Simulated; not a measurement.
ZrB: single-point calculation

- system: ZrB (Fm-3m, 2 atoms in the cell)
- method: DFT, r2SCAN, plane waves, PAW, spin-polarised

The structure was built on a prototype by a generator; it need not be a known phase. Figures and captions count atoms from 1; the log counts them from 0 in places.

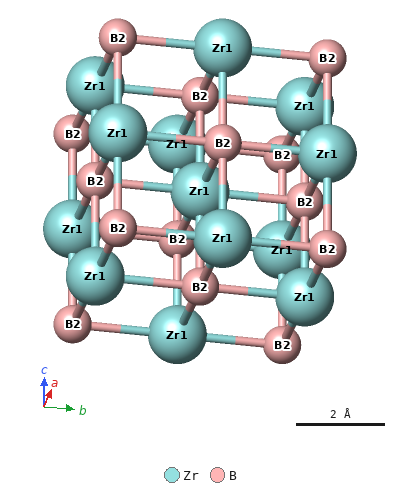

**Figure 1.** The structure as given in the input (ball-and-stick view of the cell 4 times as large as that of the calculation, set on its symmetry axes, seen at an oblique angle; atoms are numbered from 1 in the order of the input). An atom can appear more than once, as a periodic image. Near neighbours in the periodic cell (some may lie outside the picture): Zr has 6 B at 2.46 Å; B has 6 Zr at 2.46 Å.

## Input
```yaml
crystal:
  lattice:
    - [0.0, 2.4556827944, 2.4556827944]
    - [2.4556827944, 0.0, 2.4556827944]
    - [2.4556827944, 2.4556827944, 0.0]
  atoms:
    - { symbol: Zr, position: [0.5, 0.5, 0.5] }
    - { symbol: B, position: [0.0, 0.0, 0.0] }
basis:
  ecutwfc: 500
  ecutrho_ratio: 4
kpoints:
  mp_grid: { grid: [12, 12, 12] }
hamiltonian:
  xc: r2scan
scf:
  occupations: { method: gaussian, width: 0.05 }
  convergence: { dr2_threshold: 1.0e-05 }
  algorithm: density_mixing
output:
  forces: true
  stress: true
  write_density: true
  write_potential: true
  elf: true
  volumetric_format: npy
magnetization:
  spin_polarized: true
```

Hardware: 2 threads of Arm Neoverse V2, 24 GiB of memory available, shared host.

Run as:
```bash
dft run input.yaml --threads 2 --pin off --max-ram 2662MiB --backend cpu --events-out ev --progress --plain --runs-dir out
```

## Log
```
Warning: scf.convergence.dr2_threshold = 1e-5 eV is looser than this run's default, which is 1e-7 eV or tighter. The error in the forces grows as the threshold's square root, so leave the key out unless less accurate forces are enough
Warning: output.stress: scf.convergence.dr2_threshold = 1e-5 eV is looser than the 2e-10 eV advised for a printed stress (1e-10 eV for each atom of the cell: 2). What an SCF threshold leaves in a stress goes as its square root, and in the free energy as the threshold itself, and one threshold admits the most on a small cell: of the crystals measured, under no hybrid functional and no lock of the moments, on runs that ended without the residual-converged pass, on stresses that held no estimate of that error, the worst erred by over 100 MPa in a component at 1e-7 eV an atom and by under 5 at 1e-10. Set scf.convergence.dr2_threshold to 2e-10 eV or tighter. The threshold is an SCF's pass mark: one that does not reach it within its budget of iterations ends unconverged, or closes short of it on a stop that the run arms, and scf.convergence.dr2_threshold's page says what that costs each kind of run
band count auto-derived: 13 (N_el = 15.0; filled up to band 8; 12 by the electrons, moments and atoms)
Engine: dft, aarch64-unknown-linux-gnu
Pseudopotentials: kind: paw
Pseudopotential: Zr, paw, valence charge 12, recommended cutoff 500 eV (meta_gga), Zr.paw
Pseudopotential: B, paw, valence charge 3, recommended cutoff 500 eV (meta_gga), B.paw
Functional definition: r2SCAN
  parameter k0 = 0.174
  parameter k1 = 0.065
  parameter a1 = 4.9479
  exchange = r2scan_x(k0 = k0, k1 = k1, a1 = a1)
  correlation = r2scan_c
Crystal: 2 atoms, lattice volume = 29.617 Å³
Basis set: ecut = 500 eV, 749 PW (Γ), exchange–correlation on 108×108×108 points (64 copies of the dense FFT grid, shifted against one another)
Bands: 13, of which v1, the nominal top of the filled ones, is band 8 counted from 1 (7 counted from 0)
Symmetry: 48 space group operations
Space group: Fm-3m (ITA 225), of the structure as read, at distance tolerance 3.1e-5 Å
k-points: 72 of 1728
Non-local potential: Zr, projectors of the file, l = 0: 3, l = 1: 2, l = 2: 2, l = 3: 2
Non-local potential: B, projectors of the file, l = 0: 2, l = 1: 2, l = 2: 1
PAW form: soft (Blöchl's): semilocal exchange-correlation on the pseudo side does not see the compensation charge
PAW frozen core: Zr, regenerated for the run's functional (the file was generated under x = pbe(κ = 0.804, μ = 0.2195149727645171), c = pbe(β = 0.06672455060314922))
PAW frozen core: B, regenerated for the run's functional (the file was generated under x = pbe(κ = 0.804, μ = 0.2195149727645171), c = pbe(β = 0.06672455060314922))
PAW one-centre angular grid: Zr, 590 points (default); XC on 160 Gauss nodes
PAW one-centre angular grid: B, 302 points (default); XC on 160 Gauss nodes
Initial density: superposition of atomic densities (chi_scale 0.1, normalization cell, long waves kept (reshape's long-wave potential 0.00 eV rms))
Initial wavefunctions: pseudopotential atomic-orbital guess
Functional: x = r2scan, c = r2scan; τ floored in thin density (d = 2e-4 eV/Å³)
SCF iter   1: F=—  HF=-4352.745908 eV  |F-HF|=—  |Δ(HF+E_count)|=         —  Δρ=2.82e-2 (↑2.82e-2 ↓2.82e-2)  dr2=1.57e0  dr2_τ=3.49e-2  dr2_m=0.00e0  M=0.000 μB ∫|m|=0.000 μB  β_m=0.30  ethr=3.10e-3  ⟨swp⟩=5.5  Hψ=4708  notcnv=0
preconditioner: auto → none  [metal: Δε(μ)=0.025 eV  Ē_g=8.865 eV  σ=0.050 eV  W_gap=0.27  n_scr=8 (ndim 8)  ℏωp=18.1 eV  f_vac=0.000  D(μ)=1.90/eV (n_scr^D=14)  sad-step TF]
SCF iter   2: F=—  HF=-4351.713655 eV  |F-HF|=—  |Δ(HF+E_count)|=    1.03e0  Δρ=3.62e-2 (↑3.62e-2 ↓2.76e-2)  dr2=7.67e-1  dr2_τ=1.64e-2  dr2_m=1.75e-1  M=1.299 μB ∫|m|=1.299 μB  ethr=3.10e-3  ⟨swp⟩=2.0  Hψ=1834  notcnv=0  defer=80
Mixer restart at iter 2: flushing history
SCF iter   3: F=—  HF=-4352.430082 eV  |F-HF|=—  |Δ(HF+E_count)|=         —  Δρ=2.46e-2 (↑2.46e-2 ↓2.44e-2)  dr2=7.47e-1  dr2_τ=7.80e-3  dr2_m=5.70e-2  M=0.509 μB ∫|m|=0.514 μB  β_m=0.30  ethr=3.10e-3  ⟨swp⟩=3.9  Hψ=5048  notcnv=0  defer=80
SCF iter   4: F=—  HF=-4352.294942 eV  |F-HF|=—  |Δ(HF+E_count)|=   1.35e-1  Δρ=1.50e-2 (↑1.40e-2 ↓1.50e-2)  dr2=6.46e-2  dr2_τ=3.52e-3  dr2_m=3.92e-2  M=0.426 μB ∫|m|=0.429 μB  β_m=0.37  ethr=3.10e-3  ⟨swp⟩=2.0  Hψ=3315  notcnv=0  defer=165
SCF iter   5: F=—  HF=-4352.382140 eV  |F-HF|=—  |Δ(HF+E_count)|=   8.72e-2  Δρ=1.03e-2 (↑1.02e-2 ↓1.03e-2)  dr2=9.01e-3  dr2_τ=3.13e-4  dr2_m=2.33e-2  M=0.270 μB ∫|m|=0.280 μB  β_m=0.68  ethr=4.30e-4  ⟨swp⟩=2.5  Hψ=3355  notcnv=0  defer=165
SCF iter   6: F=—  HF=-4352.464061 eV  |F-HF|=—  |Δ(HF+E_count)|=   8.19e-2  Δρ=2.43e-3 (↑2.43e-3 ↓1.51e-3)  dr2=1.35e-3  dr2_τ=1.53e-4  dr2_m=6.38e-4  M=0.002 μB ∫|m|=0.069 μB  β_m=0.69  ethr=6.01e-5  ⟨swp⟩=2.0  Hψ=3479  notcnv=0  defer=165
Mixer restart at iter 6: flushing history
SCF iter   7: F=—  HF=-4352.467968 eV  |F-HF|=—  |Δ(HF+E_count)|=         —  Δρ=2.98e-4 (↑2.98e-4 ↓2.98e-4)  dr2=6.74e-5  dr2_τ=2.78e-6  dr2_m=0.00e0  M=0.000 μB ∫|m|=0.000 μB  β_m=0.69  ethr=8.97e-6  ⟨swp⟩=5.7  Hψ=4388  notcnv=0  defer=77
SCF iter   8: F=—  HF=-4352.467998 eV  |F-HF|=—  |Δ(HF+E_count)|=   2.96e-5  Δρ=1.31e-4 (↑1.31e-4 ↓1.31e-4)  dr2=1.45e-5  dr2_τ=5.25e-7  dr2_m=0.00e0  M=0.000 μB ∫|m|=0.000 μB  β_m=0.68  ethr=4.49e-7  ⟨swp⟩=2.2  Hψ=1713  notcnv=0  defer=77
SCF iter   9: F=-4352.467998 eV  HF=-4352.468000 eV  |F-HF|=1.52e-6  |Δ(HF+E_count)|=   2.15e-6  Δρ=5.93e-5 (↑5.93e-5 ↓5.93e-5)  dr2=4.41e-6  dr2_τ=1.11e-7  dr2_m=0.00e0  M=0.000 μB ∫|m|=0.000 μB  ethr=6.67e-8  ⟨swp⟩=12.7  Hψ=7030  notcnv=0
SCF 1 converged in 9 iterations: F = -4352.467998 eV  dr2 = 4.41e-6
  greatest PAW one-centre occupation: 0.989 electrons in one spin orbital (limit 2), on the Zr atom at site 0 (counted from 0), in its partial waves of l = 0
SCF converged after 9 iterations
Magnetization: 0.0000 μB (7.5000 up, 7.5000 down)
Absolute magnetization: 0.0000 μB (∫|ρ↑−ρ↓|)
Spin contamination: 0.0000 ħ² per cell (⟨S²⟩ above its minimum at these occupations)
Per-site moments (μB) at R_I (Å): [(0.0, 1.01296915269), (0.0, 1.01296915269)]
Free energy (F): -4352.467998 eV
Harris-Foulkes:  -4352.468000 eV  (|F-HF|=1.52e-6)
Internal energy: -4352.467304 eV  (E = F + TS)
E sigma→0 (E₀):  -4352.467651 eV
Entropy (-TS):   -0.000694 eV (-0.347 meV/atom)
Fermi energy:    12.096910 eV
--- Per-component energies (eV) ---
  E_band       = -94.272175
  E_kinetic    = 377.780997
  E_local      = -638.167221  (includes V_loc(G=0)·N_el)
  E_nonlocal   = 90.878939
  E_hartree    = 197.836344
  E_xc         = -186.598944
  E_vxc        = -251.383278  (∫ρ·V_xc dr)
  E_paw        = -3050.653354  (= ΣΔE_a)
  E_vpaw       = -83.245936  (= ΣTr[D̂ρ^β])
  E_aug_tail   = 0.000009  (compensation charges beyond the density's cutoff)
  E_vtau       = 14.219412  (kinetic-family band-sum trace: ∫τ·v_τ [+ j·A + Jᵃ·Aᵃ] dr)
  E_ewald      = -1143.360891
  E_core_change = -0.183184  (= ΣΔE_core)
  E_smearing   = -0.000694  (= −TS)
  E_closure    = 0.000000  (closes the sum)
  Σ components = -4352.467998   (vs F -4352.467998, Δ=0.00e0)
--- Forces (eV/Å), atoms counted from 1 ---
  atom   1  Zr     0.00000000     0.00000000    -0.00000000
  atom   2  B     -0.00000000     0.00000000     0.00000000
  max |Σ_I F_I| component: 3.51e-29 eV/Å
--- Stress (GPa, compression-positive) ---
       -0.000826       0.000000      -0.000000
       -0.000000      -0.000826       0.000000
       -0.000000      -0.000000      -0.000826
  P = ⅓ Tr σ = -0.0008 GPa (-0.008 kbar)
--- Band table (eV; the first three rows and the last of 144) ---
  k-point 0 ↑: bands = ["-37.0571", "-14.1772", "-14.1772", "-14.1772", "3.4973", "14.0995", "14.0995", "14.0995", "15.3777", "15.3777", "15.6952", "15.6952", "15.6952"]
  k-point 1 ↑: bands = ["-37.0529", "-14.2168", "-14.1810", "-14.1810", "3.6584", "13.5313", "13.8776", "13.8776", "14.5926", "14.5926", "15.9521", "17.0242", "17.0242"]
  k-point 2 ↑: bands = ["-37.0417", "-14.3238", "-14.1915", "-14.1915", "4.1218", "12.4264", "12.9173", "12.9173", "14.8546", "14.8546", "16.2951", "18.6596", "18.6596"]
  k-point 71 ↓: bands = ["-36.9747", "-14.5274", "-14.5274", "-14.3791", "6.2693", "10.9571", "10.9571", "11.1601", "16.8493", "16.8493", "18.2101", "19.2864", "20.5532"]
```

## File rho_z.tsv
```
# z_ang	rho[e/angstrom^3]	rho_spin[e/angstrom^3]
# format = dft-planar-average/11
# lattice	0.000000000	2.455682794	2.455682794
# lattice	2.455682794	0.000000000	2.455682794
# lattice	2.455682794	2.455682794	0.000000000
# sites	2
# site	40	2.455682794	2.455682794	2.455682794
# site	5	0.000000000	0.000000000	0.000000000
0.000000	2.942825e-1	0.000000e0
0.128624	2.955309e-1	0.000000e0
0.257249	2.989120e-1	0.000000e0
0.385873	3.042675e-1	0.000000e0
0.514498	3.140990e-1	0.000000e0
0.643122	3.351223e-1	0.000000e0
0.771747	3.761800e-1	0.000000e0
0.900371	4.430914e-1	0.000000e0
1.028996	5.330780e-1	0.000000e0
1.157620	6.325248e-1	0.000000e0
1.286244	7.216930e-1	0.000000e0
1.414869	7.849516e-1	0.000000e0
1.543493	8.189907e-1	0.000000e0
1.672118	8.316166e-1	0.000000e0
1.800742	8.316166e-1	0.000000e0
1.929367	8.189907e-1	0.000000e0
2.057991	7.849516e-1	0.000000e0
2.186616	7.216930e-1	0.000000e0
2.315240	6.325248e-1	0.000000e0
2.443864	5.330780e-1	0.000000e0
2.572489	4.430914e-1	0.000000e0
2.701113	3.761800e-1	0.000000e0
2.829738	3.351223e-1	0.000000e0
2.958362	3.140990e-1	0.000000e0
3.086987	3.042675e-1	0.000000e0
3.215611	2.989120e-1	0.000000e0
3.344235	2.955309e-1	0.000000e0
```

## File v_z.tsv
```
# z_ang	v_es[eV]	v_tot_up[eV]	v_tot_dn[eV]
# format = dft-planar-average/11
# xc	r2scan
# density_cutoff_ev	2000
# datasets	Zr=:simpson_from_first_knot:soft:shift=0	B=:simpson_from_first_knot:soft:shift=0
# lattice	0.000000000	2.455682794	2.455682794
# lattice	2.455682794	0.000000000	2.455682794
# lattice	2.455682794	2.455682794	0.000000000
# sites	2
# site	40	2.455682794	2.455682794	2.455682794
# site	5	0.000000000	0.000000000	0.000000000
0.000000	6.971071e0	-4.321233e0	-4.321233e0
0.128624	7.096878e0	-4.260180e0	-4.260180e0
0.257249	7.443010e0	-3.937172e0	-3.937172e0
0.385873	7.913425e0	-3.398609e0	-3.398609e0
0.514498	8.327718e0	-3.032764e0	-3.032764e0
0.643122	8.430219e0	-3.141045e0	-3.141045e0
0.771747	7.942053e0	-3.946108e0	-3.946108e0
0.900371	6.757518e0	-5.482290e0	-5.482290e0
1.028996	5.061546e0	-7.543835e0	-7.543835e0
1.157620	3.178683e0	-9.805758e0	-9.805758e0
1.286244	1.376634e0	-1.184866e1	-1.184866e1
1.414869	-1.624780e-1	-1.344766e1	-1.344766e1
1.543493	-1.283824e0	-1.456980e1	-1.456980e1
1.672118	-1.875154e0	-1.514611e1	-1.514611e1
1.800742	-1.875154e0	-1.514611e1	-1.514611e1
1.929367	-1.283824e0	-1.456980e1	-1.456980e1
2.057991	-1.624780e-1	-1.344766e1	-1.344766e1
2.186616	1.376634e0	-1.184866e1	-1.184866e1
2.315240	3.178683e0	-9.805758e0	-9.805758e0
2.443864	5.061546e0	-7.543835e0	-7.543835e0
2.572489	6.757518e0	-5.482290e0	-5.482290e0
2.701113	7.942053e0	-3.946108e0	-3.946108e0
2.829738	8.430219e0	-3.141045e0	-3.141045e0
2.958362	8.327718e0	-3.032764e0	-3.032764e0
3.086987	7.913425e0	-3.398609e0	-3.398609e0
3.215611	7.443010e0	-3.937172e0	-3.937172e0
3.344235	7.096878e0	-4.260180e0	-4.260180e0
```

## Key numbers

| quantity | value |
| --- | --- |
| outcome | converged |
| space group (tolerance 0.01 Å) | Fm-3m (225) |
| electrons treated | 15 |
| free energy | −4352.4680 eV |
| Fermi energy | 12.097 eV |
| net moment of the cell | 0.00 μB |
| integrated absolute moment | 0.00 μB |
| pressure | 0.00 GPa |
| largest force (length of the vector) | under 0.001 eV/Å |
| wall time | 5.2 s (CPU time 9.3 s) |
| peak memory | 0.42 GiB |

Settings chosen away from the usual ones: scf.convergence.dr2_threshold = 1e-05, magnetization = {"spin_polarized": true}, scf.algorithm = "density_mixing". These settings are looser than, or depart from, a standard set-up, so the numbers are not reference values for this system. The program warns: the SCF threshold is loose for the printed forces; spin is on but no starting moments are given; the state was not tested for a lower one; the SCF threshold is looser than advised for the printed stress.
